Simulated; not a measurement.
Geometry relaxation of SiH2Cl2O

System: SiH2Cl2O.
Method: RKS PBE0-D4/def2-SVP.

The input holds or restrains some coordinates. It belongs to a series of runs on one base structure; here: pulled along the bonds that form and break, towards end B.

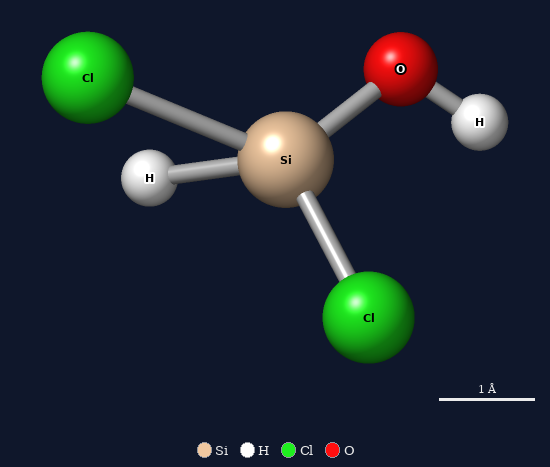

The input geometry (ball-and-stick view, seen at a tilt).

**The input**
```yaml
crystal:
  periodic: [false, false, false]
  atoms:
    - { symbol: Si, position_ang: [0.0, 0.0, 0.0] }
    - { symbol: H, position_ang: [0.6625, 0.0, 1.522] }
    - { symbol: Cl, position_ang: [2.2646, 0.0, 0.5484] }
    - { symbol: O, position_ang: [-0.7913, 1.3709, -0.5594] }
    - { symbol: H, position_ang: [-1.7491, 1.1401, -0.7818] }
    - { symbol: Cl, position_ang: [-1.0032, -1.7381, -0.7093] }
basis:
  gaussian: { orbitals: def2-SVP }
hamiltonian:
  xc: pbe0
  dispersion: d4
relax:
  f_tol: 0.15
  max_steps: 25
  restrain:
    - { distance: [1, 2], at: 1.37, k: 30.0 }
    - { distance: [0, 1], at: 2.66, k: 30.0 }
    - { distance: [0, 2], at: 3.33, k: 30.0 }
```

Hardware: 1 thread of Arm Neoverse V1, 24 GiB of memory available, shared host.

Run as:
```bash
dft run input.yaml --threads 1 --pin off --max-ram 2048MiB --backend cpu --events-out ev --progress --plain --runs-dir out
```

**The program's output**
```
The last accepted step is kept in [file] (removed where the run ends without a failure and the disk answers)
Engine: dft, aarch64-unknown-linux-gnu
Functional definition: PBE0
  parameter a = 0.25
  parameter kappa = 0.804
  parameter beta = 0.06672455060314922
  exchange = (1 - a)*pbe_x(kappa = kappa, mu = beta*pi^2/3) + a*exact_x
  correlation = pbe_c(beta = beta)
769 factors; integrals over basis functions are off by at most 3.2e-4 eV
mean field evaluation 1: about -34973.7050 eV, gradient 4.5e1 eV
mean field evaluation 2: about -34963.5500 eV, gradient 8.4e1 eV
mean field evaluation 4: about -34977.5496 eV, gradient 4.0e0 eV
mean field evaluation 8: about -34977.5969 eV, gradient 5.5e-2 eV
mean field -34977.59691023 eV, -1285.4029777844 hartree, gradient 6.7e-5 eV, S^2 0.000000; 0 other end points of the search recorded, 0 dependent functions left out
the calculation of the forces begins
reference -34977.59693098 eV, -1285.4029785468 hartree; 29, 29 occupied and 49, 49 virtual orbitals, 769 factors
relax step   1: F+E_penalty+E_count = -34977.73210016 eV  Δ(F+E_penalty+E_count) = +0.000e0 eV  max|allowed force component| = 3.846e0 eV/Å  E_restraint = 33.82157035 eV  max|allowed force component, restraints' pulls added| = 4.035e1 eV/Å  Δτ_max = 0.0000 Å  (25 SCF iters, accepted)
  distance H 1 - Cl 2 = 1.8747 Å
  distance Si 0 - H 1 = 1.6599 Å
  distance Si 0 - Cl 2 = 2.3301 Å
these checks for a lower state are left out or cut short: starts, cluster_reference, orbital_swaps, neighbouring_geometries, increment
769 factors; integrals over basis functions are off by at most 5.5e-4 eV
mean field evaluation 16: about -34975.5690 eV, gradient 1.3e1 eV
mean field -34976.25373245 eV, -1285.3536169112 hartree, gradient 7.0e-6 eV, S^2 0.000000; 0 other end points of the search recorded, 0 dependent functions left out
[... from here on the field's lines of each further geometry are left out, up to the last ...]
relax step   2: F+E_penalty+E_count = -34976.39419340 eV  Δ(F+E_penalty+E_count) = +1.338e0 eV  max|allowed force component| = 5.761e0 eV/Å  E_restraint = 19.11318999 eV  max|allowed force component, restraints' pulls added| = 2.910e1 eV/Å  Δτ_max = 0.1946 Å  (36 SCF iters, accepted)
relax step   3: F+E_penalty+E_count = -34975.46312492 eV  Δ(F+E_penalty+E_count) = +9.311e-1 eV  max|allowed force component| = 5.656e0 eV/Å  E_restraint = 7.87725599 eV  max|allowed force component, restraints' pulls added| = 1.745e1 eV/Å  Δτ_max = 0.1949 Å  (34 SCF iters, accepted)
relax step   4: F+E_penalty+E_count = -34975.86632170 eV  Δ(F+E_penalty+E_count) = -4.032e-1 eV  max|allowed force component| = 4.849e0 eV/Å  E_restraint = 1.55151354 eV  max|allowed force component, restraints' pulls added| = 9.481e0 eV/Å  Δτ_max = 0.1995 Å  (32 SCF iters, accepted)
relax step   5: F+E_penalty+E_count = -34977.05189888 eV  Δ(F+E_penalty+E_count) = -1.186e0 eV  max|allowed force component| = 2.713e0 eV/Å  E_restraint = 0.06758777 eV  max|allowed force component, restraints' pulls added| = 1.878e0 eV/Å  Δτ_max = 0.1948 Å  (28 SCF iters, accepted)
relax step   6: F+E_penalty+E_count = -34977.78391803 eV  Δ(F+E_penalty+E_count) = -7.320e-1 eV  max|allowed force component| = 2.176e0 eV/Å  E_restraint = 0.00698426 eV  max|allowed force component, restraints' pulls added| = 2.176e0 eV/Å  Δτ_max = 0.1948 Å  (28 SCF iters, accepted)
relax step   7: F+E_penalty+E_count = -34978.08172218 eV  Δ(F+E_penalty+E_count) = -2.978e-1 eV  max|allowed force component| = 1.549e0 eV/Å  E_restraint = 0.02895344 eV  max|allowed force component, restraints' pulls added| = 1.549e0 eV/Å  Δτ_max = 0.1948 Å  (28 SCF iters, accepted)
relax step   8: F+E_penalty+E_count = -34978.19170512 eV  Δ(F+E_penalty+E_count) = -1.100e-1 eV  max|allowed force component| = 2.691e0 eV/Å  E_restraint = 0.02643594 eV  max|allowed force component, restraints' pulls added| = 2.691e0 eV/Å  Δτ_max = 0.1994 Å  (29 SCF iters, accepted)
relax step   9: F+E_penalty+E_count = -34978.48621101 eV  Δ(F+E_penalty+E_count) = -2.945e-1 eV  max|allowed force component| = 9.584e-1 eV/Å  E_restraint = 0.02432786 eV  max|allowed force component, restraints' pulls added| = 5.418e-1 eV/Å  Δτ_max = 0.1999 Å  (28 SCF iters, accepted)
relax step  10: F+E_penalty+E_count = -34978.54231038 eV  Δ(F+E_penalty+E_count) = -5.610e-2 eV  max|allowed force component| = 9.170e-1 eV/Å  E_restraint = 0.02315512 eV  max|allowed force component, restraints' pulls added| = 2.257e-1 eV/Å  Δτ_max = 0.1995 Å  (28 SCF iters, accepted)
relax step  11: F+E_penalty+E_count = -34978.56126963 eV  Δ(F+E_penalty+E_count) = -1.896e-2 eV  max|allowed force component| = 8.747e-1 eV/Å  E_restraint = 0.02297579 eV  max|allowed force component, restraints' pulls added| = 1.352e-1 eV/Å  Δτ_max = 0.0908 Å  (27 SCF iters, accepted)
relax step  12: F+E_penalty+E_count = -34978.54104037 eV  Δ(F+E_penalty+E_count) = +2.023e-2 eV  max|allowed force component| = 1.501e0 eV/Å  E_restraint = 0.02194896 eV  max|allowed force component, restraints' pulls added| = 1.501e0 eV/Å  Δτ_max = 0.1958 Å  (27 SCF iters, rejected (line search))
relax step  13: F+E_penalty+E_count = -34978.57159890 eV  Δ(F+E_penalty+E_count) = -1.033e-2 eV  max|allowed force component| = 9.455e-1 eV/Å  E_restraint = 0.01668835 eV  max|allowed force component, restraints' pulls added| = 2.299e-1 eV/Å  Δτ_max = 0.0951 Å  (27 SCF iters, accepted)
relax step  14: F+E_penalty+E_count = -34978.57334431 eV  Δ(F+E_penalty+E_count) = -1.745e-3 eV  max|allowed force component| = 9.633e-1 eV/Å  E_restraint = 0.01457611 eV  max|allowed force component, restraints' pulls added| = 6.397e-1 eV/Å  Δτ_max = 0.0972 Å  (27 SCF iters, accepted)
relax step  15: F+E_penalty+E_count = -34978.58683335 eV  Δ(F+E_penalty+E_count) = -1.349e-2 eV  max|allowed force component| = 9.002e-1 eV/Å  E_restraint = 0.01743363 eV  max|allowed force component, restraints' pulls added| = 2.096e-1 eV/Å  Δτ_max = 0.0749 Å  (27 SCF iters, accepted)
the calculation of the forces begins
reference -34978.46672614 eV, -1285.4349429294 hartree; 29, 29 occupied and 49, 49 virtual orbitals, 772 factors
relax step  16: F+E_penalty+E_count = -34978.59223871 eV  Δ(F+E_penalty+E_count) = -5.405e-3 eV  max|allowed force component| = 8.387e-1 eV/Å  E_restraint = 0.02074569 eV  max|allowed force component, restraints' pulls added| = 1.182e-1 eV/Å  Δτ_max = 0.0416 Å  (23 SCF iters, accepted)
  distance H 1 - Cl 2 = 1.3328 Å
  distance Si 0 - H 1 = 2.6602 Å
  distance Si 0 - Cl 2 = 3.3292 Å
772 factors; integrals over basis functions are off by at most 6.8e-4 eV
mean field evaluation 128: about -34978.4667 eV, gradient 2.5e-2 eV
```

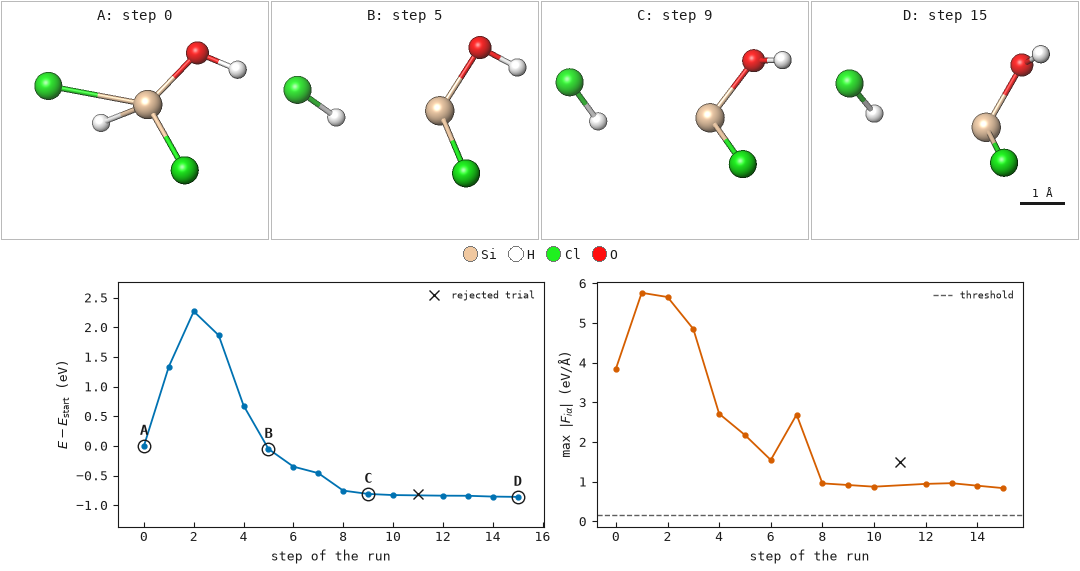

Frames of the restrained relaxation (ball-and-stick view, seen at a tilt) above the curves, on which the letters mark them (the first geometry is step 0 here and step 1 in the log).

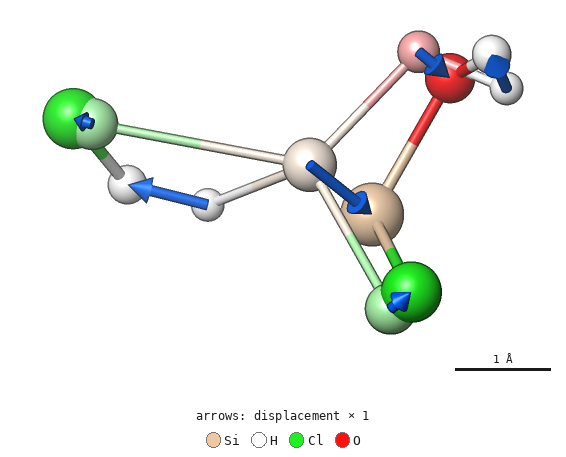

Start (faint) and end (solid) with the displacements as blue arrows, at true length (ball-and-stick view, seen at a tilt). The two geometries are laid on each other by the best rigid fit. The energy falls by 0.860 eV in 15 geometry steps. The largest force component goes from 3.8 to 0.84 eV/Å. The line search rejected the trial step at point 11 (counted from 0) and went back. The largest move after the best rigid fit is that of Si1, 1.00 Å. Largest moves by element: Si 1.00 Å, H 0.88 Å, O 0.46 Å, Cl 0.31 Å. Distances before and after: Si1–H2 1.660 → 2.660 Å, Si1–Cl3 2.330 → 3.329 Å, H2–Cl3 1.875 → 1.333 Å, O4–H5 1.010 → 0.965 Å. New bonds form: H2–Cl3 (1.87 → 1.33 Å). Bonds break: Si1–Cl3 (2.33 → 3.33 Å), Si1–H2 (1.66 → 2.66 Å). Among the angles that change: Si1–O4–H5 109.5° → 119.4°, O4–Si1–Cl6 109.5° → 101.1°. (Atoms are counted from 1 in the order of the input.)

```
mean field -34978.46670333 eV, -1285.4349420911 hartree, gradient 3.5e-5 eV, S^2 0.000000; 1 other end points of the search recorded, 0 dependent functions left out
the calculation of the forces begins
reference -34978.46672614 eV, -1285.4349429294 hartree; 29, 29 occupied and 49, 49 virtual orbitals, 772 factors
Total energy: -34978.59226152 eV, -1285.4395562695 hartree
Atom 0 at    -0.877504    -0.079751     0.469342 Å, force    -0.075956     0.027554    -0.064225 eV/Å
Atom 1 at     1.504955     0.008021     1.649481 Å, force     0.838655     0.020209    -0.799692 eV/Å
Atom 2 at     2.441567     0.035497     0.701635 Å, force    -0.805319    -0.022793     0.810040 eV/Å
Atom 3 at    -1.191210     1.263323    -0.446578 Å, force     0.054340    -0.050503     0.118176 eV/Å
Atom 4 at    -1.361950     1.163761    -1.390879 Å, force    -0.031711    -0.007711    -0.089606 eV/Å
Atom 5 at    -1.132358    -1.617951    -0.963100 Å, force     0.019991     0.033244     0.025306 eV/Å
Dipole moment:    -0.138546     0.138037     0.031544 e Å
```

**Trajectory as extended XYZ (Å, eV, eV/Å), 16 frames, from step=1 to step=16**
```
6
Properties=species:S:1:pos:R:3:forces:R:3 step=1 energy=-34977.73210
Si    0.0000    0.0000    0.0000    0.7784  -0.0876   3.8462
H     0.6625    0.0000    1.5220   -3.5110  -0.1288  -0.9592
Cl    2.2646    0.0000    0.5484    0.9252   0.0973  -2.5530
O    -0.7913    1.3709   -0.5594   -0.9077  -1.3508  -0.5678
H    -1.7491    1.1401   -0.7818    1.8459   0.5096   0.2495
Cl   -1.0032   -1.7381   -0.7093    0.8692   0.9603  -0.0158
6
Properties=species:S:1:pos:R:3:forces:R:3 step=2 energy=-34976.39419
Si   -0.1582   -0.0153   -0.1124    2.6053  -0.3495   5.7615
H     0.7782   -0.0013    1.5907   -1.7751  -0.1068  -2.1041
Cl    2.3256    0.0006    0.6155    0.4293   0.0695  -0.9487
O    -0.8098    1.3846   -0.5737   -1.4990   0.2319  -1.4646
H    -1.7460    1.1477   -0.7840    0.5963   0.8067  -0.1527
Cl   -1.0064   -1.7434   -0.7162   -0.3568  -0.6519  -1.0914
6
Properties=species:S:1:pos:R:3:forces:R:3 step=3 energy=-34975.46313
Si   -0.3300   -0.0279   -0.2034    4.0431  -0.6306   5.6557
H     0.9337    0.0008    1.6224    1.4489  -0.0546  -2.5637
Cl    2.3782    0.0029    0.7177   -0.8459   0.0526   1.5277
O    -0.8294    1.3983   -0.5938   -2.0616   2.3599  -2.0616
H    -1.7498    1.1595   -0.7887   -0.7921   1.1559  -0.5424
Cl   -1.0191   -1.7607   -0.7343   -1.7925  -2.8832  -2.0156
6
Properties=species:S:1:pos:R:3:forces:R:3 step=4 energy=-34975.86632
Si   -0.4702   -0.0349   -0.2629    4.4344  -0.7841   4.8490
H     1.1331    0.0033    1.6284    2.6614  -0.0210  -2.1571
Cl    2.4177    0.0059    0.8555   -1.8893   0.0345   2.0526
O    -0.8641    1.4366   -0.6270   -1.4994   2.5108  -1.9474
H    -1.7741    1.1839   -0.8014   -1.7629   1.3385  -0.7322
Cl   -1.0589   -1.8219   -0.7727   -1.9441  -3.0788  -2.0649
6
Properties=species:S:1:pos:R:3:forces:R:3 step=5 energy=-34977.05190
Si   -0.5433   -0.0480   -0.2317    2.4440   0.2499   2.7131
H     1.3271    0.0021    1.6457    1.0397  -0.0094  -0.7294
Cl    2.4918    0.0092    0.9931   -0.6313   0.0208   0.7568
O    -0.9205    1.5041   -0.7056   -0.5953  -0.8993  -0.8724
H    -1.8408    1.2394   -0.8285   -1.3253   1.2206  -0.6644
Cl   -1.1308   -1.9339   -0.8532   -0.9319  -0.5826  -1.2036
6
Properties=species:S:1:pos:R:3:forces:R:3 step=6 energy=-34977.78392
Si   -0.5267   -0.0148   -0.0539    0.3457   0.3805   0.0615
H     1.4379   -0.0266    1.7222    1.4232   0.0384  -0.8627
Cl    2.6132    0.0079    1.0553   -1.1846  -0.0300   0.8582
O    -0.9835    1.4336   -0.8758   -0.6387  -2.1763   0.6854
H    -1.9460    1.2342   -0.8576    0.0709   0.8186  -0.6832
Cl   -1.2114   -1.8614   -0.9703   -0.0165   0.9687  -0.0591
6
Properties=species:S:1:pos:R:3:forces:R:3 step=7 energy=-34978.08172
Si   -0.5583    0.0195    0.1151   -0.2337   0.2023  -1.0353
H     1.5367   -0.0436    1.7695    1.0321   0.0418  -0.6495
Cl    2.6579    0.0045    1.0517   -0.8627  -0.0366   0.6463
O    -1.0120    1.3426   -0.8837   -0.9941  -1.5486   1.1622
H    -1.9777    1.1378   -0.9904    0.8786   0.5862  -0.6089
Cl   -1.2632   -1.6880   -1.0422    0.1798   0.7549   0.4852
6
Properties=species:S:1:pos:R:3:forces:R:3 step=8 energy=-34978.19170
Si   -0.5409    0.0290    0.1516   -0.1566   0.1495  -0.4313
H     1.5686   -0.0515    1.7742    0.9749   0.0446  -0.6444
Cl    2.6792    0.0035    1.0449   -0.7515  -0.0416   0.6444
O    -1.0492    1.3552   -0.7591   -2.6913  -1.7448  -0.3740
H    -1.9571    1.0214   -1.1511    2.5650   1.2348   0.5178
Cl   -1.3172   -1.5847   -1.0407    0.0595   0.3575   0.2875
6
Properties=species:S:1:pos:R:3:forces:R:3 step=9 energy=-34978.48621
Si   -0.5573    0.0111    0.1945   -0.2826  -0.0013  -0.0607
H     1.5895   -0.1053    1.7609    0.9584   0.1533  -0.6757
Cl    2.6769    0.0574    1.0122   -0.7099  -0.1404   0.6704
O    -1.1535    1.3134   -0.6478   -0.5418  -0.3739  -0.2169
H    -1.8386    1.0693   -1.3048    0.5393   0.3044   0.2028
Cl   -1.3335   -1.5731   -0.9950    0.0366   0.0579   0.0801
6
Properties=species:S:1:pos:R:3:forces:R:3 step=10 energy=-34978.54231
Si   -0.6538    0.0069    0.3087   -0.3449  -0.0519  -0.0747
H     1.5939   -0.1943    1.7135    0.9170   0.3299  -0.6819
Cl    2.6215    0.1471    0.9384   -0.7459  -0.3100   0.6661
O    -1.1998    1.2937   -0.5789   -0.0848  -0.0549  -0.1864
H    -1.6683    1.0892   -1.4068    0.1742   0.1169   0.2257
Cl   -1.3100   -1.5697   -0.9549    0.0844  -0.0300   0.0512
6
Properties=species:S:1:pos:R:3:forces:R:3 step=11 energy=-34978.56127
Si   -0.7069   -0.0258    0.3326   -0.1727  -0.1117   0.1200
H     1.5707   -0.1695    1.6972    0.8747   0.3039  -0.6998
Cl    2.5782    0.1506    0.8879   -0.7391  -0.2871   0.6793
O    -1.1746    1.2863   -0.5535   -0.0532  -0.0007  -0.0795
H    -1.6094    1.1584   -1.4077    0.0573   0.0171  -0.0077
Cl   -1.2745   -1.6271   -0.9366    0.0329   0.0785  -0.0122
6
Properties=species:S:1:pos:R:3:forces:R:3 step=12 energy=-34978.54104 accepted=F
Si   -0.8411   -0.0568    0.4717   -0.2555  -0.0576  -0.5878
H     1.5479   -0.1216    1.6712    0.9913   0.2835  -0.9131
Cl    2.4915    0.1401    0.7552   -0.9532  -0.2840   0.9178
O    -1.1912    1.2531   -0.4808   -0.2333  -0.0217  -1.1627
H    -1.4208    1.1710   -1.4488    0.3500  -0.0246   1.5011
Cl   -1.2027   -1.6129   -0.9486    0.1009   0.1043   0.2446
6
Properties=species:S:1:pos:R:3:forces:R:3 step=13 energy=-34978.57160
Si   -0.7674   -0.0422    0.3945   -0.1724  -0.0774  -0.1266
H     1.5505   -0.1067    1.6962    0.9455   0.2168  -0.8274
Cl    2.5340    0.1063    0.8163   -0.8594  -0.2112   0.8127
O    -1.1692    1.2729   -0.5235   -0.0367   0.0234   0.0512
H    -1.5424    1.1622   -1.4084    0.0773  -0.0315   0.0077
Cl   -1.2219   -1.6196   -0.9551    0.0457   0.0799   0.0824
6
Properties=species:S:1:pos:R:3:forces:R:3 step=14 energy=-34978.57334
Si   -0.8128   -0.0529    0.4306   -0.1823  -0.0750  -0.0945
H     1.5373   -0.0619    1.6820    0.9633   0.1374  -0.8938
Cl    2.5017    0.0711    0.7625   -0.9077  -0.1350   0.8836
O    -1.2153    1.2697   -0.4768   -0.0636  -0.0500  -0.6055
H    -1.4464    1.1668   -1.4230    0.1237   0.0347   0.6397
Cl   -1.1809   -1.6198   -0.9555    0.0666   0.0879   0.0706
6
Properties=species:S:1:pos:R:3:forces:R:3 step=15 energy=-34978.58683
Si   -0.8677   -0.0720    0.4707   -0.0722   0.0154  -0.2102
H     1.5117   -0.0044    1.6609    0.9002   0.0390  -0.8552
Cl    2.4536    0.0395    0.7144   -0.8652  -0.0419   0.8657
O    -1.1736    1.2626   -0.4610   -0.0273  -0.0224   0.0698
H    -1.4016    1.1519   -1.3946    0.0478  -0.0121   0.0418
Cl   -1.1389   -1.6048   -0.9705    0.0167   0.0220   0.0882
6
Properties=species:S:1:pos:R:3:forces:R:3 step=16 energy=-34978.59224
Si   -0.8775   -0.0798    0.4693   -0.0760   0.0276  -0.0642
H     1.5050    0.0080    1.6495    0.8387   0.0202  -0.7997
Cl    2.4416    0.0355    0.7016   -0.8053  -0.0228   0.8100
O    -1.1912    1.2633   -0.4466    0.0543  -0.0505   0.1182
H    -1.3619    1.1638   -1.3909   -0.0317  -0.0077  -0.0896
Cl   -1.1324   -1.6180   -0.9631    0.0200   0.0332   0.0253
```

**Results in brief**

- outcome: converged under the restraints of the input
- total energy: −34978.5923 eV
- mean-field energy: −34978.4667 eV
- largest force (length of the vector) at the end, held atoms and coordinates included: 1.159 eV/Å
- wall time: 43 s
- peak memory: 0.16 GiB
